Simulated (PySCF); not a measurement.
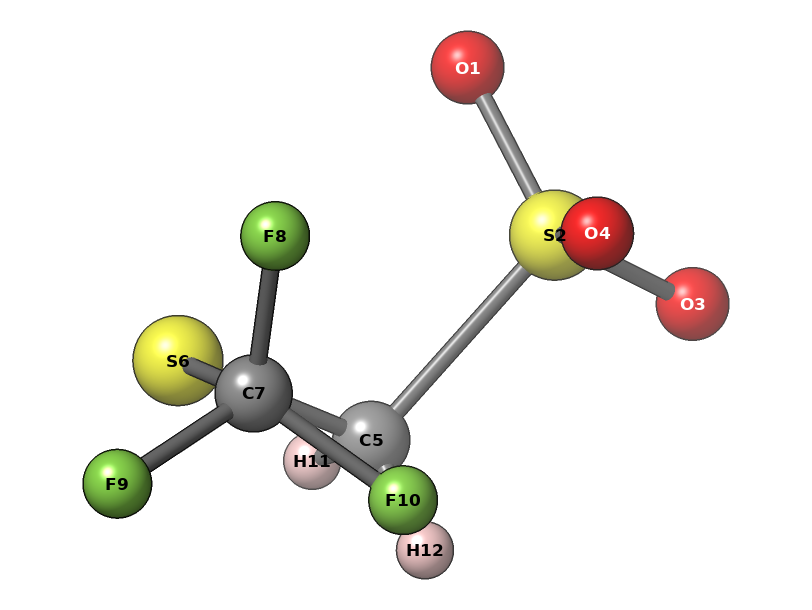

S6 lies behind C7. The molecule seen a little off the C7–S6 bond, C7 in front. Distant atoms are faded towards the background colour. The species has charge −1 and is a spin singlet. Geometry: a frame of a GFN2-xTB molecular-dynamics simulation, not a minimum.

**What is the torsion angle F8–C7–S6–C5? The sign is positive where the front bond must turn clockwise to cover the back bond.**

114°, anticlinal.

Cost: the PBE0/pcSseg-1 NMR shielding run behind this (12 atoms in its input) took 80 s of wall time on one thread (processor not recorded).
